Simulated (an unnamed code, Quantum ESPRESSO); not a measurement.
# Complex bands of CaS, rock salt type, lattice constant set to 5.624 Å, part 2 of 3

How good a tunnel barrier is CaS, rock salt type, lattice constant set to 5.624 Å?

Quantum ESPRESSO 7.5; plane-wave DFT, LDA, GBRV ultrasoft pseudopotentials; cross-check by the unnamed code with PAW datasets.

So far. Step 2 (Ground state): The run needed 11 iterations to bring the estimated error under 1e-09 Ry.

## Step 3: Complex band structure

Level of this step: complex band structure by pwcond; plane-wave DFT, LDA, GBRV ultrasoft pseudopotentials (Quantum ESPRESSO).

ikind = 0 solves one period of the crystal for all kz, real and complex, at each energy and k across. ewind and epsproj trim the two-dimensional plane-wave basis; nz1 sets the subslabs.

Input file cbs.in:

```
&inputcond
  outdir = './out'
  prefixl = 'scf'
  band_file = 'cbs'
  ikind = 0
  ewind = 4.0
  epsproj = 1e-05
  nz1 = 7
  energy0 = 7.44
  denergy = -0.24
/
4
  0.00000000 0.00000000 1.00000000
  0.50000000 0.00000000 1.00000000
  0.50000000 0.50000000 1.00000000
  0.25000000 0.00000000 1.00000000
40
```

The run is started by

```console
$ OMP_NUM_THREADS=1 mpirun -n 2 pwcond.x -in cbs.in > cbs.out
```

Log:

```text
[banner, memory and clock lines left out]
Program PWCOND v.7.5 starts

          URL

     ./out/scf.save/

     IMPORTANT: XC functional enforced from input :
     Exchange-correlation= PZ
                           (   1   1   0   0   0   0   0)
     Any further DFT definition will be discarded
     Please, verify this is what you really want

     Check: negative core charge=   -0.000001
     Reading collected, re-writing distributed wavefunctions

===== INPUT FILE containing the left lead =====

     GEOMETRY:

     lattice parameter (alat)  =       7.5150  a.u.
     the volume                =     600.2091 (a.u.)^3
     the cross section         =      56.4753 (a.u.)^2
     l of the unit cell        =       1.4142 (alat)
     number of atoms/cell      =            4
     number of atomic types    =            2

     crystal axes: (cart. coord. in units of alat)
               a(1) = (  1.0000  0.0000  0.0000 )
               a(2) = (  0.0000  1.0000  0.0000 )
               a(3) = (  0.0000  0.0000  1.4142 )

   Cartesian axes

     site n.     atom                  positions (alat units)
          1        Ca     tau(  1)=(  0.0000  0.0000  1.4142  )
          2        S      tau(  2)=(  0.5000  0.5000  1.4142  )
          3        Ca     tau(  3)=(  0.5000  0.5000  0.7071  )
          4        S      tau(  4)=(  0.0000  0.0000  0.7071  )

     nr1s                      =           32
     nr2s                      =           32
     nr3s                      =           45
     nr1sx                     =           32
     nr2sx                     =           32
     nr3sx                     =           45
     nr1                       =           36
     nr2                       =           36
     nr3                       =           48
     nr1x                      =           36
     nr2x                      =           36
     nr3x                      =           48

 _______________________________
  Radii of nonlocal spheres:

     type       ibeta     ang. mom.          radius (alat units)
       Ca         1         0                    0.2677
       Ca         2         0                    0.2677
       Ca         3         1                    0.2677
       Ca         4         1                    0.2677
       Ca         5         2                    0.2677
       Ca         6         2                    0.2677
       S          1         0                    0.2006
       S          2         0                    0.2006
       S          3         1                    0.2006
       S          4         1                    0.2006
       S          5         2                    0.2006
       S          6         2                    0.2006
----- General information -----

----- Complex band structure calculation -----

     nrx                       =           32
     nry                       =           32
     nz1                       =            7

     energy0               =         7.4E+00
     denergy               =        -2.4E-01
     nenergy               =         40
     ecut2d                =         4.0E+01
     ewind                 =         4.0E+00
     epsproj               =         1.0E-05

     number of k_|| points=    4
                       cryst. coord.
        k(    1) = (   0.0000000   0.0000000), wk =   0.2500000
        k(    2) = (   0.5000000   0.0000000), wk =   0.2500000
        k(    3) = (   0.5000000   0.5000000), wk =   0.2500000
        k(    4) = (   0.2500000   0.0000000), wk =   0.2500000
----- Information about left lead -----

     nocros                   =           36
     noins                    =           36
     norb                     =          108
     norbf                    =          108
     nrz                      =           45

      iorb      type   ibeta   ang. mom.   m       position (alat)
        1        1       1        0        1   taunew(   1)=(  0.0000  0.0000  0.0000)
        2        1       2        0        1   taunew(   2)=(  0.0000  0.0000  0.0000)
        3        1       3        1        1   taunew(   3)=(  0.0000  0.0000  0.0000)
        4        1       3        1        2   taunew(   4)=(  0.0000  0.0000  0.0000)
        5        1       3        1        3   taunew(   5)=(  0.0000  0.0000  0.0000)
        6        1       4        1        1   taunew(   6)=(  0.0000  0.0000  0.0000)
        7        1       4        1        2   taunew(   7)=(  0.0000  0.0000  0.0000)
        8        1       4        1        3   taunew(   8)=(  0.0000  0.0000  0.0000)
        9        1       5        2        1   taunew(   9)=(  0.0000  0.0000  0.0000)
       10        1       5        2        2   taunew(  10)=(  0.0000  0.0000  0.0000)
       11        1       5        2        3   taunew(  11)=(  0.0000  0.0000  0.0000)
       12        1       5        2        4   taunew(  12)=(  0.0000  0.0000  0.0000)
       13        1       5        2        5   taunew(  13)=(  0.0000  0.0000  0.0000)
       14        1       6        2        1   taunew(  14)=(  0.0000  0.0000  0.0000)
       15        1       6        2        2   taunew(  15)=(  0.0000  0.0000  0.0000)
       16        1       6        2        3   taunew(  16)=(  0.0000  0.0000  0.0000)
       17        1       6        2        4   taunew(  17)=(  0.0000  0.0000  0.0000)
       18        1       6        2        5   taunew(  18)=(  0.0000  0.0000  0.0000)
       19        2       1        0        1   taunew(  19)=(  0.5000  0.5000  0.0000)
       20        2       2        0        1   taunew(  20)=(  0.5000  0.5000  0.0000)
       21        2       3        1        1   taunew(  21)=(  0.5000  0.5000  0.0000)
       22        2       3        1        2   taunew(  22)=(  0.5000  0.5000  0.0000)
       23        2       3        1        3   taunew(  23)=(  0.5000  0.5000  0.0000)
       24        2       4        1        1   taunew(  24)=(  0.5000  0.5000  0.0000)
       25        2       4        1        2   taunew(  25)=(  0.5000  0.5000  0.0000)
       26        2       4        1        3   taunew(  26)=(  0.5000  0.5000  0.0000)
       27        2       5        2        1   taunew(  27)=(  0.5000  0.5000  0.0000)
       28        2       5        2        2   taunew(  28)=(  0.5000  0.5000  0.0000)
       29        2       5        2        3   taunew(  29)=(  0.5000  0.5000  0.0000)
       30        2       5        2        4   taunew(  30)=(  0.5000  0.5000  0.0000)
       31        2       5        2        5   taunew(  31)=(  0.5000  0.5000  0.0000)
       32        2       6        2        1   taunew(  32)=(  0.5000  0.5000  0.0000)
       33        2       6        2        2   taunew(  33)=(  0.5000  0.5000  0.0000)
[...]
37        1       1        0        1   taunew(  37)=(  0.5000  0.5000  0.7071)
       38        1       2        0        1   taunew(  38)=(  0.5000  0.5000  0.7071)
       39        1       3        1        1   taunew(  39)=(  0.5000  0.5000  0.7071)
       40        1       3        1        2   taunew(  40)=(  0.5000  0.5000  0.7071)
       41        1       3        1        3   taunew(  41)=(  0.5000  0.5000  0.7071)
       42        1       4        1        1   taunew(  42)=(  0.5000  0.5000  0.7071)
       43        1       4        1        2   taunew(  43)=(  0.5000  0.5000  0.7071)
       44        1       4        1        3   taunew(  44)=(  0.5000  0.5000  0.7071)
       45        1       5        2        1   taunew(  45)=(  0.5000  0.5000  0.7071)
       46        1       5        2        2   taunew(  46)=(  0.5000  0.5000  0.7071)
       47        1       5        2        3   taunew(  47)=(  0.5000  0.5000  0.7071)
       48        1       5        2        4   taunew(  48)=(  0.5000  0.5000  0.7071)
       49        1       5        2        5   taunew(  49)=(  0.5000  0.5000  0.7071)
       50        1       6        2        1   taunew(  50)=(  0.5000  0.5000  0.7071)
       51        1       6        2        2   taunew(  51)=(  0.5000  0.5000  0.7071)
       52        1       6        2        3   taunew(  52)=(  0.5000  0.5000  0.7071)
       53        1       6        2        4   taunew(  53)=(  0.5000  0.5000  0.7071)
       54        1       6        2        5   taunew(  54)=(  0.5000  0.5000  0.7071)
       55        2       1        0        1   taunew(  55)=(  0.0000  0.0000  0.7071)
       56        2       2        0        1   taunew(  56)=(  0.0000  0.0000  0.7071)
       57        2       3        1        1   taunew(  57)=(  0.0000  0.0000  0.7071)
       58        2       3        1        2   taunew(  58)=(  0.0000  0.0000  0.7071)
       59        2       3        1        3   taunew(  59)=(  0.0000  0.0000  0.7071)
       60        2       4        1        1   taunew(  60)=(  0.0000  0.0000  0.7071)
       61        2       4        1        2   taunew(  61)=(  0.0000  0.0000  0.7071)
       62        2       4        1        3   taunew(  62)=(  0.0000  0.0000  0.7071)
       63        2       5        2        1   taunew(  63)=(  0.0000  0.0000  0.7071)
       64        2       5        2        2   taunew(  64)=(  0.0000  0.0000  0.7071)
       65        2       5        2        3   taunew(  65)=(  0.0000  0.0000  0.7071)
       66        2       5        2        4   taunew(  66)=(  0.0000  0.0000  0.7071)
       67        2       5        2        5   taunew(  67)=(  0.0000  0.0000  0.7071)
       68        2       6        2        1   taunew(  68)=(  0.0000  0.0000  0.7071)
       69        2       6        2        2   taunew(  69)=(  0.0000  0.0000  0.7071)
       70        2       6        2        3   taunew(  70)=(  0.0000  0.0000  0.7071)
       71        2       6        2        4   taunew(  71)=(  0.0000  0.0000  0.7071)
       72        2       6        2        5   taunew(  72)=(  0.0000  0.0000  0.7071)
       73        1       1        0        1   taunew(  73)=(  0.0000  0.0000  1.4142)
       74        1       2        0        1   taunew(  74)=(  0.0000  0.0000  1.4142)
       75        1       3        1        1   taunew(  75)=(  0.0000  0.0000  1.4142)
       76        1       3        1        2   taunew(  76)=(  0.0000  0.0000  1.4142)
       77        1       3        1        3   taunew(  77)=(  0.0000  0.0000  1.4142)
       78        1       4        1        1   taunew(  78)=(  0.0000  0.0000  1.4142)
       79        1       4        1        2   taunew(  79)=(  0.0000  0.0000  1.4142)
       80        1       4        1        3   taunew(  80)=(  0.0000  0.0000  1.4142)
       81        1       5        2        1   taunew(  81)=(  0.0000  0.0000  1.4142)
       82        1       5        2        2   taunew(  82)=(  0.0000  0.0000  1.4142)
       83        1       5        2        3   taunew(  83)=(  0.0000  0.0000  1.4142)
       84        1       5        2        4   taunew(  84)=(  0.0000  0.0000  1.4142)
       85        1       5        2        5   taunew(  85)=(  0.0000  0.0000  1.4142)
       86        1       6        2        1   taunew(  86)=(  0.0000  0.0000  1.4142)
       87        1       6        2        2   taunew(  87)=(  0.0000  0.0000  1.4142)
       88        1       6        2        3   taunew(  88)=(  0.0000  0.0000  1.4142)
       89        1       6        2        4   taunew(  89)=(  0.0000  0.0000  1.4142)
       90        1       6        2        5   taunew(  90)=(  0.0000  0.0000  1.4142)
       91        2       1        0        1   taunew(  91)=(  0.5000  0.5000  1.4142)
       92        2       2        0        1   taunew(  92)=(  0.5000  0.5000  1.4142)
       93        2       3        1        1   taunew(  93)=(  0.5000  0.5000  1.4142)
       94        2       3        1        2   taunew(  94)=(  0.5000  0.5000  1.4142)
       95        2       3        1        3   taunew(  95)=(  0.5000  0.5000  1.4142)
       96        2       4        1        1   taunew(  96)=(  0.5000  0.5000  1.4142)
       97        2       4        1        2   taunew(  97)=(  0.5000  0.5000  1.4142)
       98        2       4        1        3   taunew(  98)=(  0.5000  0.5000  1.4142)
       99        2       5        2        1   taunew(  99)=(  0.5000  0.5000  1.4142)
      100        2       5        2        2   taunew( 100)=(  0.5000  0.5000  1.4142)
      101        2       5        2        3   taunew( 101)=(  0.5000  0.5000  1.4142)
      102        2       5        2        4   taunew( 102)=(  0.5000  0.5000  1.4142)
      103        2       5        2        5   taunew( 103)=(  0.5000  0.5000  1.4142)
      104        2       6        2        1   taunew( 104)=(  0.5000  0.5000  1.4142)
      105        2       6        2        2   taunew( 105)=(  0.5000  0.5000  1.4142)
      106        2       6        2        3   taunew( 106)=(  0.5000  0.5000  1.4142)
      107        2       6        2        4   taunew( 107)=(  0.5000  0.5000  1.4142)
      108        2       6        2        5   taunew( 108)=(  0.5000  0.5000  1.4142)
 ngper, shell number =          177          27
 ngper, n2d =          177          87
---  E-Ef =    7.4400000  k =    0.0000000   0.0000000
---  ie =          1  ik =          1
 Nchannels of the left tip =            2
 Right moving states:
   k1(2pi/a)   k2(2pi/a)   E-Ef (eV)
   0.2406120   0.0000000   7.4400000
   0.3930872   0.0000000   7.4400000
 Left moving states:
   k1(2pi/a)   k2(2pi/a)   E-Ef (eV)
  -0.2406120   0.0000000   7.4400000
  -0.3930872   0.0000000   7.4400000

---  E-Ef =    7.2000000  k =    0.0000000   0.0000000
---  ie =          2  ik =          1
 Nchannels of the left tip =            2
 Right moving states:
   k1(2pi/a)   k2(2pi/a)   E-Ef (eV)
   0.1990172   0.0000000   7.2000000
   0.3703420   0.0000000   7.2000000
 Left moving states:
   k1(2pi/a)   k2(2pi/a)   E-Ef (eV)
  -0.1990172   0.0000000   7.2000000
  -0.3703420   0.0000000   7.2000000
[... further energies and points left out ...]
---  E-Ef =   -1.6800000  k =    0.2500000   0.0000000
---  ie =         39  ik =          4
 Nchannels of the left tip =            2
 Right moving states:
   k1(2pi/a)   k2(2pi/a)   E-Ef (eV)
  -0.1557364  -0.0000000  -1.6800000
   0.1909605   0.0000000  -1.6800000
 Left moving states:
   k1(2pi/a)   k2(2pi/a)   E-Ef (eV)
   0.1557364  -0.0000000  -1.6800000
  -0.1909605   0.0000000  -1.6800000

---  E-Ef =   -1.9200000  k =    0.2500000   0.0000000
---  ie =         40  ik =          4
 Nchannels of the left tip =            2
 Right moving states:
   k1(2pi/a)   k2(2pi/a)   E-Ef (eV)
   0.0645995   0.0000000  -1.9200000
  -0.2385030  -0.0000000  -1.9200000
 Left moving states:
   k1(2pi/a)   k2(2pi/a)   E-Ef (eV)
  -0.0645995   0.0000000  -1.9200000
   0.2385030  -0.0000000  -1.9200000

Note: The following floating-point exceptions are signalling: IEEE_UNDERFLOW_FLAG IEEE_DENORMAL
Note: The following floating-point exceptions are signalling: IEEE_UNDERFLOW_FLAG IEEE_DENORMAL
```

Read from the output:

| Item | Value |
| --- | --- |
| peak of the smallest κ at the zone centre | 0.219 Å⁻¹ |
| energy of the peak at the zone centre | 1.92 eV |
| peak of the smallest κ at (1/2, 0) | 0.548 Å⁻¹ |
| peak of the smallest κ at (1/2, 1/2) | 0.263 Å⁻¹ |
| peak of the smallest κ at (1/4, 0) | 0.383 Å⁻¹ |

K across = (0, 0) in the cell's reciprocal vectors; values within 0.0025 1/Å of each other count once, columns are sorted by size at each energy, a dash where no further value was kept. Im kz of the slowest decaying states against energy, zero at the highest filled level of the SCF mesh:

```tsv
energy (eV)	decay 1 (Å⁻¹)	decay 2 (Å⁻¹)	decay 3 (Å⁻¹)
-1.92	0.357	0.861	1.12
-1.44	0.423	0.75	1.06
-0.72	0.469	0.8	0.951
-0.24	0.483	0.871	0.875
0.00	0.011	0.015	0.487
0.24	0.11	0.24	0.49
0.72	0.174	0.352	0.491
1.44	0.212	0.395	0.468
1.92	0.219	0.226	0.389
2.40	0.215	0.364	0.459
3.12	0.189	0.289	0.43
3.60	0.151	0.198	0.405
4.08	0.045	0.144	0.326
4.80	0.315	0.336	0.727
5.28	0.259	0.391	0.675
5.76	0.164	0.314	0.424
6.24	0.145	0.443	0.507
6.96	0.243	0.284	0.453
7.44	0.332	0.352	0.449
```

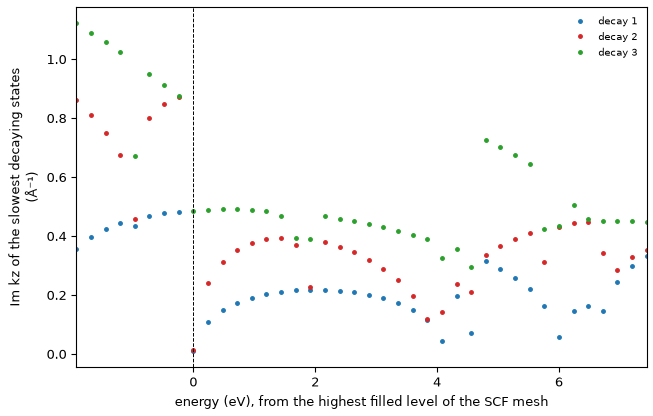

Im kz of the slowest decaying states against energy.

K across = (0, 0) in the cell's reciprocal vectors. Table of Re kz of states that move upwards by energy, zero at the highest filled level of the SCF mesh:

```tsv
energy (eV)	channel 1 (Å⁻¹)	channel 2 (Å⁻¹)	channel 3 (Å⁻¹)	channel 4 (Å⁻¹)	channel 5 (Å⁻¹)
-0.96	-0.276	-	-	-	-
0.00	-	-	-	-	-
0.96	-	-	-	-	-
1.92	-	-	-	-	-
2.88	-0.544	-	-	-	-
4.08	0.121	0.121	-	-	-
5.04	0.155	0.390	0.390	0.519	0.549
6.00	-0.516	-0.516	0.284	-	-
6.96	0.153	0.388	-	-	-
```

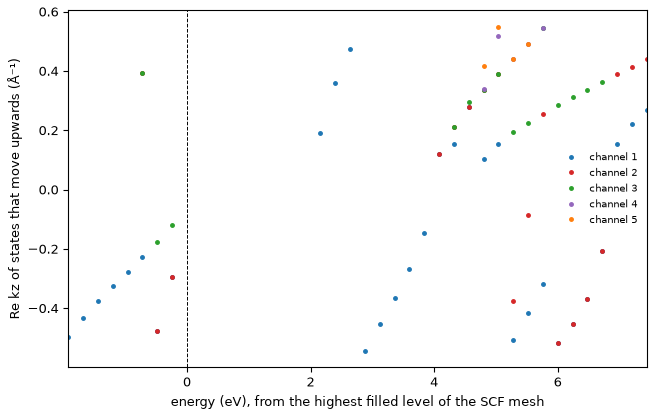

Re kz of states that move upwards, plotted against energy.

K across = (1/2, 0) in the cell's reciprocal vectors; values within 0.0025 1/Å of each other count once, columns are sorted by size at each energy, a dash where no further value was kept. Im kz of the slowest decaying states against energy, zero at the highest filled level of the SCF mesh:

```tsv
energy (eV)	decay 1 (Å⁻¹)	decay 2 (Å⁻¹)	decay 3 (Å⁻¹)
-1.92	0.232	0.696	0.718
-1.20	0.354	1.57	2.03
-0.48	0.512	0.61	1.5
0.00	0.538	0.66	1.45
0.24	0.545	0.672	1.43
0.96	0.546	0.68	1.35
1.68	0.528	0.662	1.26
2.40	0.494	0.625	1.17
3.12	0.441	0.569	1.07
3.84	0.359	0.489	0.954
4.56	0.206	0.372	0.817
5.28	0.079	0.113	0.134
6.00	0.061	1.32	1.41
6.72	0.043	0.208	0.497
7.44	0.218	0.235	0.563
```

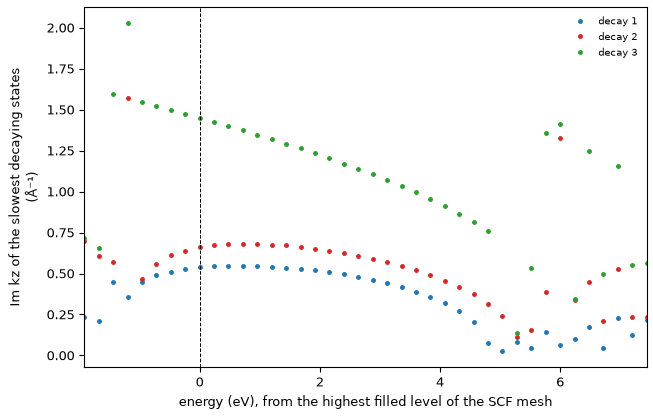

Im kz of the slowest decaying states, plotted against energy.

K across = (1/2, 1/2) in the cell's reciprocal vectors; values within 0.0025 1/Å of each other count once, columns are sorted by size at each energy, a dash where no further value was kept. Table of Im kz of the slowest decaying states by energy, zero at the highest filled level of the SCF mesh:

```tsv
energy (eV)	decay 1 (Å⁻¹)	decay 2 (Å⁻¹)	decay 3 (Å⁻¹)
-1.92	0.201	1.15	1.65
-1.20	1.16	1.59	1.94
-0.48	0.196	0.2	1.16
0.00	0.252	0.274	1.15
0.24	0.262	0.297	1.15
0.96	0.246	0.335	1.12
1.68	0.162	0.348	1.09
2.40	0.345	1.06	1.18
3.12	0.327	1.01	1.07
3.84	0.295	0.937	0.963
4.56	0.244	0.765	0.902
5.28	0.148	0.498	-
6.00	0.131	0.736	1.09
6.72	0.077	0.582	0.606
7.44	0.395	0.481	0.947
```

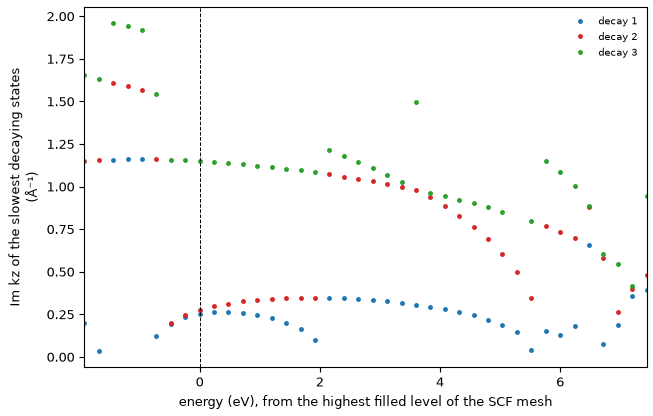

Im kz of the slowest decaying states against energy.

K across = (1/4, 0) in the cell's reciprocal vectors; values within 0.0025 1/Å of each other count once, columns are sorted by size at each energy, a dash where no further value was kept. The Im kz of the slowest decaying states by energy, zero at the highest filled level of the SCF mesh:

```tsv
energy (eV)	decay 1 (Å⁻¹)	decay 2 (Å⁻¹)	decay 3 (Å⁻¹)
-1.92	0.783	0.804	1.25
-1.44	0.055	0.63	0.736
-0.72	0.274	0.663	0.731
-0.24	0.233	0.324	0.367
0.00	0.321	0.428	0.577
0.24	0.347	0.465	0.567
0.72	0.375	0.501	0.551
1.44	0.382	0.507	0.526
1.92	0.37	0.491	0.505
2.40	0.347	0.461	0.475
3.12	0.287	0.363	0.389
3.60	0.218	0.315	0.526
4.08	0.196	0.492	0.681
4.80	0.037	0.427	0.603
5.28	0.365	0.438	0.534
5.76	0.27	0.4	0.432
6.24	0.253	0.413	1.50
6.96	0.051	0.279	0.287
7.44	0.318	0.325	0.551
```

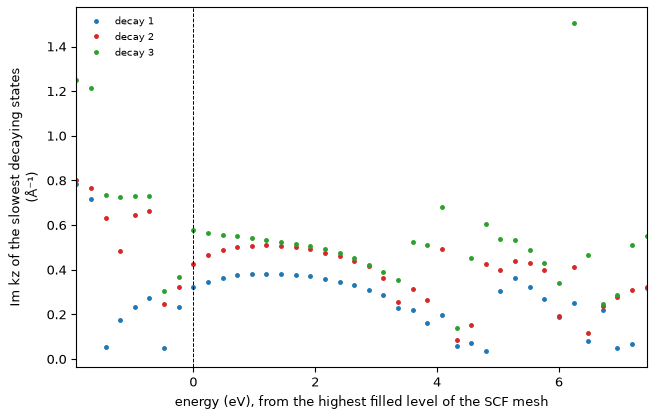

Im kz of the slowest decaying states, plotted against energy.

(Part 2 of 3 ends here.)

[Logs are printed without paths, hosts, clocks, repeated set-up lines and the standing remarks that a program may print on its own settings, such as how far it seeks lower states.]

[Hosts, paths, dates, database ids (printed as entryN), source tags and the programs' standing remarks are cut or masked in the printed files.]

[Maps of the electrostatic potential energy from the unnamed code leave out the sawtooth potential of an applied field or a dipole correction, so their vacuum need not be flat; planar profiles and work functions include it.]
